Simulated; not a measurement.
**linear B chain: one chain at several levels of theory**

Wanted: the relaxed geometry and the open channels of the linear B chain, by several methods.

Calculated with an electronic-structure code; DFT PBE, plane waves, PAW; relaxation of a chain's period, in the first sound run; inputs show where later runs differ.

### Step 1. Set-up

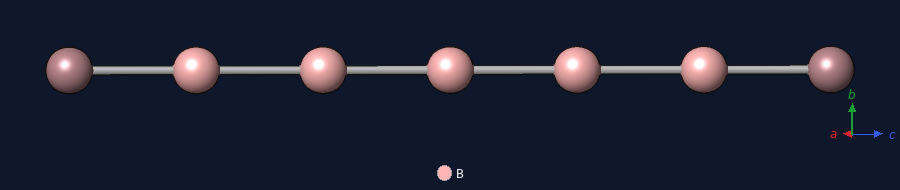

The starting structure, seen from the side, with the c axis across the page (boron pink). 1×1×4 cells are drawn. Some periodic images of atoms are drawn too.

The cell holds 1 atom: 1 B. Its edges and angles: a = 7.500 Å, b = 7.500 Å, c = 1.562 Å, α = 90.0°, β = 90.0°, γ = 90.0°. Vacuum lies along a and b. The structure's axis is c.

### Step 2. Relaxing the period, level PBE, cutoff 420 eV

Band widths follow the bond lengths, so the chain is relaxed first. The atoms and the third cell vector are free; the box across stays fixed as vacuum. Moments are seeded so that a magnetic state can form if it lies lower. A Fermi-Dirac smearing is set since the result may be a metal. The pressure printed is a third of the stress's trace over the whole box, vacuum included; only the stress along the axis is relaxed.

input.yaml

```yaml
crystal:
  lattice:
    - [7.5, 0.0, 0.0]
    - [0.0, 7.5, 0.0]
    - [0.0, 0.0, 1.5624]
  atoms:
    - { symbol: B, position: [0.5, 0.5, 0.0], spin: 0.3 }
magnetization:
  spin_polarized: true
kpoints:
  mp_grid: { grid: [1, 1, 52] }
scf:
  occupations: { method: fermi_dirac, width: 0.05 }
hamiltonian:
  xc: pbe
relax:
  cell: { fix: [a, b, alpha, beta, gamma] }
  max_steps: 60
```

Launch:

```bash
$ dft run input.yaml --threads 4 --pin off --max-ram 8192MiB --backend cpu --events-out ev --progress --plain --runs-dir out
```

Numbers of over 12 decimals in the logs are rounded to 6 here.

What it wrote:

```text
Engine: dft, aarch64-unknown-linux-gnu
Pseudopotentials: kind: paw
Pseudopotential: B, paw, valence charge 3, recommended cutoff 420 eV (normal), B.paw
Functional definition: PBE
  parameter kappa = 0.804
  parameter beta = 0.066725
  exchange = pbe_x(kappa = kappa, mu = beta*pi^2/3)
  correlation = pbe_c(beta = beta)
Crystal: 1 atoms, lattice volume = 87.885 Å³
Basis set: ecut = 420 eV, 1733 PW (Γ), exchange–correlation on 108×108×24 points (8 copies of the dense FFT grid, shifted against one another)
Bands: 6, of which v1, the nominal top of the filled ones, is band 2 counted from 1 (1 counted from 0)
Symmetry: 16 space group operations
Space group: P4/mmm (ITA 123), of the structure as read, at distance tolerance 4.4e-5 Å
Magnetic group: BNS 123.339 (UNI 999), of the structure as read, at distance tolerance 4.4e-5 Å
k-points: 27 of 52
Non-local potential: B, projectors of the file, l = 0: 2, l = 1: 2, l = 2: 1
PAW form: soft (Blöchl's): semilocal exchange-correlation on the pseudo side does not see the compensation charge
PAW one-centre angular grid: B, 110 points (default); XC on 64 Gauss nodes
Initial density: superposition of atomic densities (neutral atoms: chi_scale 0, normalization atom)
Starting moments: Σ|m| = 0.3 μB on 1 of 1 site
Initial wavefunctions: pseudopotential atomic-orbital guess
Functional: x = pbe(κ = 0.804, μ = 0.219515), c = pbe(β = 0.066725)
SCF iter   1: F=—  HF=-154.910831 eV  |F-HF|=—  |Δ(HF+E_count)|=         —  Δρ=2.35e-2 (↑1.93e-2 ↓2.35e-2)  dr2=1.64e0  dr2_m=9.03e-3  M=0.125 μB ∫|m|=0.125 μB  β_m=0.30  ethr=3.10e-3  ⟨swp⟩=6.3  Hψ=2914  notcnv=0
preconditioner: auto → none  [insulator: Δε(μ)=0.137 eV  Ē_g=14.159 eV  σ=0.050 eV  W_gap=0.59  n_scr=8 (ndim 8)  ℏωp=6.9 eV  f_vac=0.588  D(μ)=0.56/eV (n_scr^D=4)  ε∞_Penn≈1.2]
SCF iter   2: F=—  HF=-154.428821 eV  |F-HF|=—  |Δ(HF+E_count)|=   4.82e-1  Δρ=1.45e-2 (↑1.14e-2 ↓1.45e-2)  dr2=5.24e-1  dr2_m=6.09e-3  M=0.107 μB ∫|m|=0.107 μB  β_m=0.30  ethr=3.10e-3  ⟨swp⟩=2.4  Hψ=1041  notcnv=0  defer=20
preconditioner: auto → LDOS  [metal: Δε(μ)=0.079 eV  Ē_g=13.345 eV  σ=0.050 eV  W_gap=0.38  n_scr=8 (ndim 8)  ℏωp=6.9 eV  f_vac=0.620  D(μ)=0.70/eV (n_scr^D=8)]
spin=Collinear: LDOS preconditioning applied to the charge; magnetization (m = ρ↑ − ρ↓) channel mixes plain (no charge-response kernel on spin).
SCF iter   3: F=—  HF=-154.228682 eV  |F-HF|=—  |Δ(HF+E_count)|=   2.00e-1  Δρ=3.81e-3 (↑3.81e-3 ↓3.08e-3)  dr2=1.64e-2  dr2_m=4.26e-3  M=0.085 μB ∫|m|=0.086 μB  β_m=0.30  ethr=3.10e-3  ⟨swp⟩=2.8  Hψ=633  notcnv=0  defer=20
SCF iter   4: F=—  HF=-154.228725 eV  |F-HF|=—  |Δ(HF+E_count)|=   4.31e-5  Δρ=2.69e-3 (↑2.69e-3 ↓2.53e-3)  dr2=5.83e-3  dr2_m=2.83e-3  M=0.067 μB ∫|m|=0.068 μB  β_m=0.30  ethr=5.46e-4  ⟨swp⟩=2.0  Hψ=598  notcnv=0  defer=33
SCF iter   5: F=—  HF=-154.230470 eV  |F-HF|=—  |Δ(HF+E_count)|=   1.74e-3  Δρ=1.64e-3 (↑1.64e-3 ↓1.54e-3)  dr2=1.67e-4  dr2_m=1.89e-3  M=0.051 μB ∫|m|=0.052 μB  β_m=0.30  ethr=1.94e-4  ⟨swp⟩=2.0  Hψ=486  notcnv=0  defer=33
SCF iter   6: F=—  HF=-154.232353 eV  |F-HF|=—  |Δ(HF+E_count)|=   1.88e-3  Δρ=1.30e-3 (↑1.30e-3 ↓1.29e-3)  dr2=5.03e-5  dr2_m=1.30e-3  M=0.039 μB ∫|m|=0.039 μB  β_m=0.30  ethr=5.56e-6  ⟨swp⟩=2.6  Hψ=480  notcnv=0  defer=33
SCF iter   7: F=—  HF=-154.233660 eV  |F-HF|=—  |Δ(HF+E_count)|=   1.31e-3  Δρ=1.04e-3 (↑1.04e-3 ↓1.04e-3)  dr2=6.24e-7  dr2_m=8.71e-4  M=0.029 μB ∫|m|=0.030 μB  β_m=0.30  ethr=1.68e-6  ⟨swp⟩=2.0  Hψ=593  notcnv=0  defer=33
SCF iter   8: F=—  HF=-154.234399 eV  |F-HF|=—  |Δ(HF+E_count)|=   7.39e-4  Δρ=8.44e-4 (↑8.44e-4 ↓8.44e-4)  dr2=2.11e-7  dr2_m=5.73e-4  M=0.022 μB ∫|m|=0.023 μB  β_m=0.30  ethr=2.08e-8  ⟨swp⟩=3.0  Hψ=464  notcnv=0  defer=33
Mixer restart at iter 8: flushing history
spin-set hold released at iteration 8 (site moments contracting): the magnetisation degrees of freedom join the quasi-Newton model from the next iteration; the mixer history was flushed
SCF iter   9: F=—  HF=-154.234901 eV  |F-HF|=—  |Δ(HF+E_count)|=   5.02e-4  Δρ=6.77e-4 (↑6.77e-4 ↓6.77e-4)  dr2=1.22e-7  dr2_m=3.70e-4  M=0.017 μB ∫|m|=0.018 μB  β_m=0.53  ethr=7.04e-9  ⟨swp⟩=3.1  Hψ=461  notcnv=0  defer=33
SCF iter  10: F=—  HF=-154.235810 eV  |F-HF|=—  |Δ(HF+E_count)|=   9.09e-4  Δρ=1.01e-4 (↑1.01e-4 ↓1.01e-4)  dr2=8.19e-10  dr2_m=8.21e-6  M=0.003 μB ∫|m|=0.003 μB  β_m=0.80  ethr=4.06e-9  ⟨swp⟩=3.8  Hψ=534  notcnv=0  defer=33
SCF iter  11: F=—  HF=-154.235841 eV  |F-HF|=—  |Δ(HF+E_count)|=   3.10e-5  Δρ=2.30e-5 (↑2.29e-5 ↓2.30e-5)  dr2=9.00e-11  dr2_m=4.24e-7  M=0.001 μB ∫|m|=0.001 μB  β_m=0.90  ethr=2.73e-11  ⟨swp⟩=5.1  Hψ=796  notcnv=0
SCF iter  12: F=—  HF=-154.235842 eV  |F-HF|=—  |Δ(HF+E_count)|=   1.41e-6  Δρ=5.20e-7 (↑5.20e-7 ↓5.07e-7)  dr2=1.09e-12  dr2_m=2.12e-10  M=0.000 μB ∫|m|=0.000 μB  β_m=0.95  ethr=3.00e-12  ⟨swp⟩=4.6  Hψ=744  notcnv=0
SCF iter  13: F=-154.235842 eV  HF=-154.235842 eV  |F-HF|=3.98e-12  |Δ(HF+E_count)|=  9.54e-10  Δρ=4.39e-8 (↑3.39e-8 ↓4.39e-8)  dr2=1.47e-13  dr2_m=1.21e-12  M=0.000 μB ∫|m|=0.000 μB  ethr=1.00e-12  ⟨swp⟩=3.0  Hψ=589  notcnv=0
WARN: the starting moments were not kept: the SCF closed with an absolute magnetisation of 5.6e-7 μB, where they sum to 0.3 μB in size (1 site). That is at most 0.1 of that sum. Measured as dr2_m measures the in/out step, that magnetisation stands 6.6e-14 eV from none, at or under the dr2_threshold of 1.0e-7 eV: it is no larger than a step whose dr2_m would equal this threshold. The system may hold no moment; this SC [...]
SCF 1 converged in 13 iterations: F = -154.235842 eV  dr2 = 1.47e-13
  greatest PAW one-centre occupation: 0.592 electrons in one spin orbital (limit 2), on the B atom at site 0 (counted from 0), in its partial waves of l = 0
relax step   1: F+E_penalty+E_count = -154.23584231 eV  Δ(F+E_penalty+E_count) = +0.000e0 eV  max|allowed force component| = 0.000e0 eV/Å  Δτ_max = 0.0000 Å  P = -0.327 GPa  Ω = 87.885 Å³  fix = [a, b, alpha, beta, gamma]  reactions: a +0.061, b +0.061 GPa  (13 SCF iters, dr2 threshold 1.00e-7 eV, accepted)
Crystal: 1 atoms, lattice volume = 87.414 Å³
Basis set: ecut = 420 eV, 1725 PW (Γ), exchange–correlation on 108×108×24 points (8 copies of the dense FFT grid, shifted against one another)
Initial density: handed on by an earlier stage of this run
Starting moments: Σ|m| = 0.3 μB on 1 of 1 site; this step starts from the density that it was given
Initial wavefunctions: those handed on with the density
iter 1 solved again at ethr=1.62e-5 eV; its pass at ethr=3.10e-3 eV (dr2=4.87e-4 eV) is discarded
[...]
Crystal: 1 atoms, lattice volume = 87.134 Å³
iter 1 solved again at ethr=5.92e-6 eV; its pass at ethr=3.10e-3 eV (dr2=1.77e-4 eV) is discarded
SCF iter   1: F=—  HF=-154.238648 eV  |F-HF|=—  |Δ(HF+E_count)|=         —  Δρ=2.31e-4 (↑2.09e-4 ↓2.31e-4)  dr2=2.06e-4  dr2_m=2.11e-7  M=0.000 μB ∫|m|=0.000 μB  β_m=0.30  ethr=5.92e-6  ⟨swp⟩=2.0  Hψ=3394  notcnv=0
preconditioner: auto → none  [insulator: Δε(μ)=0.287 eV  Ē_g=12.595 eV  σ=0.050 eV  W_gap=0.89  n_scr=8 (ndim 8)  ℏωp=6.9 eV  f_vac=0.647  D(μ)=0.31/eV (n_scr^D=0)  ε∞_Penn≈1.3]
SCF iter   2: F=—  HF=-154.238581 eV  |F-HF|=—  |Δ(HF+E_count)|=   6.70e-5  Δρ=1.31e-4 (↑1.16e-4 ↓1.31e-4)  dr2=5.60e-5  dr2_m=1.17e-7  M=0.000 μB ∫|m|=0.000 μB  β_m=0.47  ethr=5.92e-6  ⟨swp⟩=1.4  Hψ=375  notcnv=0
SCF iter   3: F=—  HF=-154.238557 eV  |F-HF|=—  |Δ(HF+E_count)|=   2.43e-5  Δρ=1.61e-5 (↑1.47e-5 ↓1.61e-5)  dr2=3.00e-7  dr2_m=1.68e-8  M=0.000 μB ∫|m|=0.000 μB  β_m=0.68  ethr=1.87e-6  ⟨swp⟩=2.0  Hψ=405  notcnv=0
iter 4 did not close the SCF: its close was put off for a magnetic moment that had not settled (scf_convergence_deferred on its scf_iter line)
SCF iter   4: F=-154.238557 eV  HF=-154.238557 eV  |F-HF|=1.81e-9  |Δ(HF+E_count)|=   5.38e-9  Δρ=1.73e-6 (↑1.73e-6 ↓1.39e-6)  dr2=2.15e-9  dr2_m=7.95e-10  M=0.000 μB ∫|m|=0.000 μB  β_m=0.84  ethr=3.33e-9  ⟨swp⟩=4.0  Hψ=747  notcnv=0
iter 5 did not close the SCF: its close was put off for a magnetic moment that had not settled (scf_convergence_deferred on its scf_iter line)
SCF iter   5: F=-154.238557 eV  HF=-154.238557 eV  |F-HF|=1.33e-10  |Δ(HF+E_count)|=   2.41e-9  Δρ=2.97e-7 (↑2.97e-7 ↓2.77e-7)  dr2=9.51e-12  dr2_m=6.21e-11  M=0.000 μB ∫|m|=0.000 μB  β_m=0.92  ethr=7.17e-11  ⟨swp⟩=1.2  Hψ=905  notcnv=0
SCF iter   6: F=-154.238557 eV  HF=-154.238557 eV  |F-HF|=3.24e-12  |Δ(HF+E_count)|=  1.88e-10  Δρ=4.59e-8 (↑4.10e-8 ↓4.59e-8)  dr2=2.54e-13  dr2_m=1.45e-12  M=0.000 μB ∫|m|=0.000 μB  ethr=1.00e-12  ⟨swp⟩=1.0  Hψ=899  notcnv=0
the starting moments were not kept: the SCF closed with an absolute magnetisation of 1.1e-6 μB, where they sum to 0.3 μB in size (1 site). That is at most 0.1 of that sum. Measured as dr2_m measures the in/out step, that magnetisation stands 3.3e-13 eV from none, at or under the dr2_threshold of 1.0e-7 eV: it is no larger than a step whose dr2_m would equal this threshold.
SCF 3 converged in 6 iterations: F = -154.238557 eV  dr2 = 2.54e-13
  greatest PAW one-centre occupation: 0.598 electrons in one spin orbital (limit 2), on the B atom at site 0 (counted from 0), in its partial waves of l = 0
relax step   3: F+E_penalty+E_count = -154.23855667 eV  Δ(F+E_penalty+E_count) = -3.991e-4 eV  max|allowed force component| = 0.000e0 eV/Å  Δτ_max = 0.0000 Å  P = +0.045 GPa  Ω = 87.134 Å³  energy of the carried Pulay correction = +1.264e-4 eV  fix = [a, b, alpha, beta, gamma]  reactions: a +0.062, b +0.062 GPa  (6 SCF iters, dr2 threshold 1.00e-7 eV, accepted)
Initial wavefunctions: pseudopotential atomic-orbital guess (no wavefunctions were taken with the density)
iter 1 solved again at ethr=3.92e-7 eV; its pass at ethr=3.10e-3 eV (dr2=1.18e-5 eV) is discarded
SCF iter   1: F=—  HF=-154.238446 eV  |F-HF|=—  |Δ(HF+E_count)|=         —  Δρ=6.34e-6 (↑6.34e-6 ↓6.33e-6)  dr2=1.37e-8  dr2_m=1.44e-12  M=0.000 μB ∫|m|=0.000 μB  β_m=0.30  ethr=3.92e-7  ⟨swp⟩=3.1  Hψ=3810  notcnv=0
eigensolver tolerance schedule: the retry pair's looser diagonalisation over-reported the residual by 857.92 of it (diagonalisation noise at 0.12 of the residual, at the tolerance the schedule requests for it); recorded, not acted on — ethr = c·dr2/N_el stays at c = 1.0e-1
preconditioner: auto → none  [insulator: Δε(μ)=0.288 eV  Ē_g=12.576 eV  σ=0.050 eV  W_gap=0.89  n_scr=8 (ndim 8)  ℏωp=6.9 eV  f_vac=0.648  D(μ)=0.31/eV (n_scr^D=0)  ε∞_Penn≈1.3]
SCF iter   2: F=—  HF=-154.238446 eV  |F-HF|=—  |Δ(HF+E_count)|=   2.74e-7  Δρ=4.47e-6 (↑4.47e-6 ↓4.46e-6)  dr2=6.77e-9  dr2_m=9.04e-13  M=0.000 μB ∫|m|=0.000 μB  β_m=0.65  ethr=4.56e-10  ⟨swp⟩=2.3  Hψ=432  notcnv=0
SCF iter   3: F=—  HF=-154.238446 eV  |F-HF|=—  |Δ(HF+E_count)|=   3.17e-8  Δρ=1.08e-7 (↑1.08e-7 ↓1.04e-7)  dr2=3.83e-11  dr2_m=5.55e-14  M=0.000 μB ∫|m|=0.000 μB  β_m=0.58  ethr=2.26e-10  ⟨swp⟩=2.1  Hψ=406  notcnv=0
SCF iter   4: F=-154.238446 eV  HF=-154.238446 eV  |F-HF|=2.16e-12  |Δ(HF+E_count)|=  1.58e-10  Δρ=4.23e-8 (↑4.23e-8 ↓3.88e-8)  dr2=3.72e-12  dr2_m=2.61e-14  M=0.000 μB ∫|m|=0.000 μB  ethr=1.00e-12  ⟨swp⟩=5.4  Hψ=860  notcnv=0
the starting moments were not kept: the SCF closed with an absolute magnetisation of 1.5e-7 μB, where they sum to 0.3 μB in size (1 site). That is at most 0.1 of that sum. Measured as dr2_m measures the in/out step, that magnetisation stands 6.0e-15 eV from none, at or under the dr2_threshold of 1.0e-11 eV: it is no larger than a step whose dr2_m would equal this threshold.
SCF 4 converged in 4 iterations: F = -154.238446 eV  dr2 = 3.72e-12
relax step   4: F+E_penalty+E_count = -154.23844643 eV  Δ(F+E_penalty+E_count) = +1.102e-4 eV  max|allowed force component| = 0.000e0 eV/Å  Δτ_max = 0.0000 Å  P = +0.043 GPa  Ω = 87.134 Å³  fix = [a, b, alpha, beta, gamma]  reactions: a +0.061, b +0.061 GPa  stress off target by 7.02e-3 GPa on what of the cell is left free  SCF on the basis re-selected at this cell (its energy is not comparable with the rows above)  (4 SCF iters)
basis re-selected at this cell: Δ(F+E_penalty+E_count) = +1.102e-4 eV, ΔP = -0.002 GPa vs the last step (what re-selecting the basis moved, of the pressure what is left beyond the Pulay correction that the steps carried, after the strain that the cell walked since its last selection, with what the two solves' SCF thresholds leave and, on support functions, any second-order correction that the steps lacked; it is no measure of the basis error at this ecutwfc). This SCF's stress stands 7.02e-3 GPa from its target on what of the cell is left free (relax.cell.stress_tol is 5.00e-2 GPa) and its largest allowed force component is 0.00e0 eV/Å (relax.f_tol is 1.00e-2 eV/Å): [rest of the remark cut]
SCF converged after 4 iterations
Magnetization: 0.0000 μB (1.5000 up, 1.5000 down)
Absolute magnetization: 0.0000 μB (∫|ρ↑−ρ↓|, with the PAW one-centre terms)
Spin contamination: 0.0000 ħ² per cell (⟨S²⟩ above its minimum at these occupations)
Per-site moments (μB) at R_I (Å): [(2.357552944001209e-8, 0.638982)]
Free energy (F): -154.238446 eV
Harris-Foulkes:  -154.238446 eV  (|F-HF|=2.16e-12)
Internal energy: -154.235215 eV  (E = F + TS)
E sigma→0 (E₀):  -154.236831 eV
Entropy (-TS):   -0.003232 eV (-3.232 meV/atom)
Fermi energy:    -4.521076 eV
--- Per-component energies (eV) ---
  E_band       = -25.423237
  E_kinetic    = 43.758101
  E_local      = -186.356920  (includes V_loc(G=0)·N_el)
  E_nonlocal   = 13.572526
  E_hartree    = 70.550116
  E_xc         = -29.654254
  E_vxc        = -34.684663  (∫ρ·V_xc dr)
  E_paw        = -78.720908  (= ΣΔE_a)
  E_vpaw       = -2.812531  (= ΣTr[D̂ρ^β])
  E_aug_tail   = -0.000003  (compensation charges beyond the density's cutoff)
  E_ewald      = 12.616128
  E_smearing   = -0.003232  (= −TS)
  E_closure    = -0.000000  (closes the sum)
  Σ components = -154.238446   (vs F -154.238446, Δ=0.00e0)
--- Forces (eV/Å), atoms counted from 1 ---
  atom   1  B      0.00000000    -0.00000000     0.00000000
  max |Σ_I F_I| component: 7.89e-31 eV/Å
--- Stress (GPa, compression-positive) ---
        0.061141       0.000000       0.000000
        0.000000       0.061141       0.000000
        0.000000       0.000000       0.007015
  P = ⅓ Tr σ = 0.0431 GPa (0.431 kbar)
--- Relaxed structure (3 steps of the walk, 3 accepted, 1 SCFs on fresh bases) ---
  F+E_penalty+E_count = -154.23844643 eV   max|allowed force component| = 0.000e0 eV/Å   (the final SCF, on the basis selected at the relaxed cell)
  cell:  # Å, volume = 87.1339 Å³
    - [7.5, 0.0, 0.0]
    - [0.0, 7.5, 0.0]
    - [0.0, 0.0, 1.549048]
  atoms:
    - { symbol: B, position: [0.5, 0.5, 0.0] }
```

Wall time 2.8 s (4 threads of Arm Neoverse V1, shared host); peak memory 0.32 GiB.

The steps of the relaxation:

```
step  energy less that of the first step (eV)  largest force component (eV/Å)  pressure (GPa)  volume (Å³)
   1                                   0.0000                          0.0000           -0.33        87.89
   2                                  -0.0023                          0.0000           -0.10        87.41
   3                                  -0.0027                          0.0000            0.05        87.13
  4*                                  -0.0026                          0.0000            0.04        87.13
```

Relaxation steps marked * repeat the geometry before them on a plane-wave basis chosen anew for their cell, so energy and pressure can jump there.

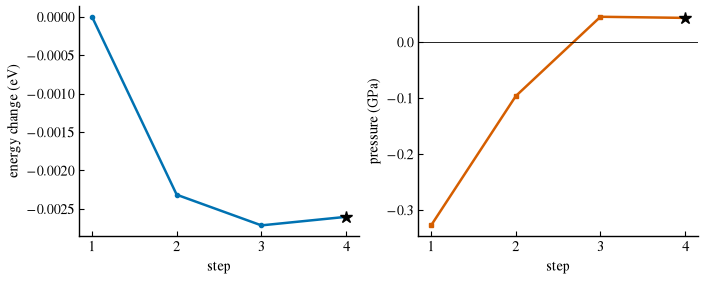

Energy and pressure along the relaxation. Stars mark steps on a basis chosen anew.

```
cell as run  before  after  change
      c (Å)   1.562  1.549  -0.9 %
```

Final coordinates:

```xyz
1
Lattice="7.5000 0.0000 0.0000 0.0000 7.5000 0.0000 0.0000 0.0000 1.5490" Properties=species:S:1:pos:R:3
B     3.7500    3.7500    0.0000
```

This step gave:

| Item | Value |
| --- | --- |
| energy at zero smearing | -154.2368 eV |
| cell length along the wire | 1.549 Å |

The cell's length comes to 1.549 Å with no moment.

(Part 1 of 3 ends here.)

[Logs are printed without paths, hosts, clocks, repeated set-up lines and the standing remarks that a program may print on its own settings, such as how far it seeks lower states.]

[Hosts, paths, dates, database ids (printed as entryN), source tags and the programs' standing remarks are cut or masked in the printed files.]
